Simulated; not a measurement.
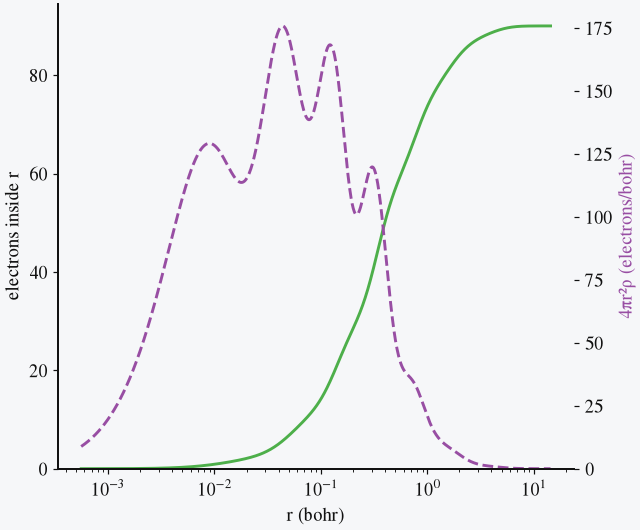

**Figure 1.** The number of electrons inside radius r (solid) and the radial density 4πr²ρ (dashed). The count levels off at 90 electrons. Half of them lie within 0.348 bohr, 90 % within 1.57 bohr and 99 % within 4.60 bohr. The radial density has minima at 0.0179, 0.0773 and 0.217 bohr, where the count stands at 1.8, 10.9 and 30.2; these part the shells that the density resolves.

## Atomic calculation for Th

The neutral thorium atom in the configuration [Rn] 5f1 6d1 7s2 (high spin). Computed at this level: scalar-relativistic Kohn-Sham, SCAN, spin-polarised, spherical densities, finite nucleus (the in-house radial solver).

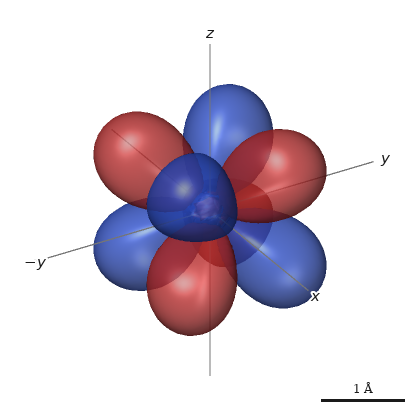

**Figure 2.** One occupied orbital of up spin is shown. The surface of constant |ψ| that holds about 85 % of the electron is drawn, red where ψ is positive and blue where it is negative. The radial function comes from the spherical calculation and is multiplied by a real spherical harmonic; the overall sign is chosen so that the largest lobe of P(r) is positive; at the scalar-relativistic level it is the large component. It is 5f(xyz) of up spin. It has the three coordinate planes as nodes and 1 radial node, at r = 0.461 bohr. The outermost maximum of P² lies at 1.18 bohr, ⟨r⟩ = 1.77 bohr, 90 % of the charge lies within 3.00 bohr, and the eigenvalue is −1.39 eV, with 1 electron in the shell for this spin.

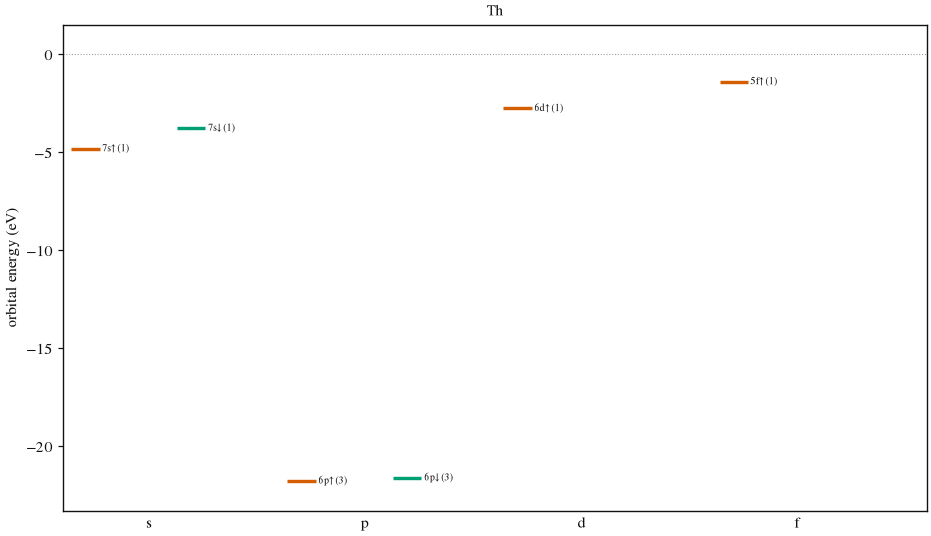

**Figure 3.** The outer levels are drawn (occupations in brackets, up spins at the left of each column and down spins at the right). The highest occupied level is 5f up at −1.39 eV. The highest 4 occupied levels, from the top down, are 5f up (−1.39 eV), 6d up (−2.76 eV), 7s down (−3.77 eV), 7s up (−4.82 eV). The largest exchange splitting (down less up) among the shells drawn in both spins is that of 7s, 1.04 eV.

These pictures come from the run below.

## Input file
```
Z 90
configuration [Rn] 6d1 7s2 5f1
relativity scalar-relativistic
functional scan,scan
spin polarised
nucleus finite rms 5.7848 fm
c 137.035999084
```

Energies in input and log are in hartree, lengths in bohr (the nuclear radius in fm).

## Output
```
1s      1   1.0000       -4043.44314599
2s      1   1.0000        -750.99978743
2p      1   3.0000        -628.68119099
3s      1   1.0000        -188.68024156
3p      1   3.0000        -154.37076345
3d      1   5.0000        -123.42577401
4s      1   1.0000         -47.61404867
4p      1   3.0000         -36.35049272
4d      1   5.0000         -24.59134608
4f      1   7.0000         -12.04808105
5s      1   1.0000         -10.38371490
5p      1   3.0000          -6.96652915
5d      1   5.0000          -3.24948895
6s      1   1.0000          -1.60775685
6p      1   3.0000          -0.79993631
6d      1   1.0000          -0.10134546
7s      1   1.0000          -0.17698291
5f      1   1.0000          -0.05124107
1s      2   1.0000       -4043.44307923
2s      2   1.0000        -750.99938006
2p      2   3.0000        -628.68083654
3s      2   1.0000        -188.67794129
3p      2   3.0000        -154.36818358
3d      2   5.0000        -123.42341966
4s      2   1.0000         -47.61173664
4p      2   3.0000         -36.34830217
4d      2   5.0000         -24.58866715
4f      2   7.0000         -12.04409571
5s      2   1.0000         -10.37757557
5p      2   3.0000          -6.95628734
5d      2   5.0000          -3.22934475
6s      2   1.0000          -1.60987065
6p      2   3.0000          -0.79412335
6d      2   0.0000          -0.05769146
7s      2   1.0000          -0.13861713
5f      2   0.0000          -0.00597335
Etot -26437.491159943314
Ekin 30784.350963172423
Encl -66653.59489913724
Eh 9886.887034738142
Exc -455.1342587166372
err 6.335506004521707e-06
it 28
```

## Orbitals

```
orbital  occupation  energy (eV)  ⟨r⟩ (bohr)  outer maximum (bohr)
  1s up           1    −110027.7     0.01410               0.00845
1s down           1    −110027.7     0.01410               0.00845
  2s up           1     −20435.7     0.05920                0.0499
2s down           1     −20435.7     0.05920                0.0499
  2p up           3     −17107.3     0.05486                0.0424
2p down           3     −17107.3     0.05486                0.0424
  3s up           1      −5134.3      0.1526                 0.141
3s down           1      −5134.2      0.1526                 0.141
  3p up           3      −4200.6      0.1564                 0.143
3p down           3      −4200.6      0.1564                 0.143
  3d up           5      −3358.6      0.1423                 0.117
3d down           5      −3358.5      0.1423                 0.117
  4s up           1      −1295.6      0.3316                 0.315
4s down           1      −1295.6      0.3316                 0.315
  4p up           3     −989.147      0.3561                 0.335
4p down           3     −989.088      0.3561                 0.335
  4d up           5     −669.165      0.3705                 0.339
4d down           5     −669.092      0.3705                 0.339
  4f up           7     −327.845      0.3704                 0.297
4f down           7     −327.737      0.3703                 0.297
  5s up           1     −282.555      0.6991                 0.661
5s down           1     −282.388      0.6989                 0.661
  5p up           3     −189.569      0.7860                 0.733
5p down           3     −189.290      0.7855                 0.733
  5d up           5      −88.423      0.9326                 0.833
5d down           5      −87.875      0.9318                 0.832
6s down           1      −43.807       1.562                  1.42
  6s up           1      −43.749       1.553                  1.42
  6p up           3      −21.767       1.937                  1.70
6p down           3      −21.609       1.908                  1.69
  7s up           1       −4.816       4.012                  3.51
7s down           1       −3.772       4.451                  3.80
  6d up           1       −2.758       3.291                  2.51
  5f up           1       −1.394       1.775                  1.18
```

## Summary

- outcome: converged
- total energy: −26437.4912 hartree
- kinetic energy: 30784.3510 hartree
- electron–nucleus energy: −66653.5949 hartree
- Hartree energy: 9886.8870 hartree
- exchange–correlation energy: −455.134259 hartree
- radius at density 0.001 e/bohr³: 5.47 bohr
- SCF iterations: 28
- hardware: 1 CPU thread, shared host
- wall time: 0.61 s

## Remarks

This is an excited configuration.
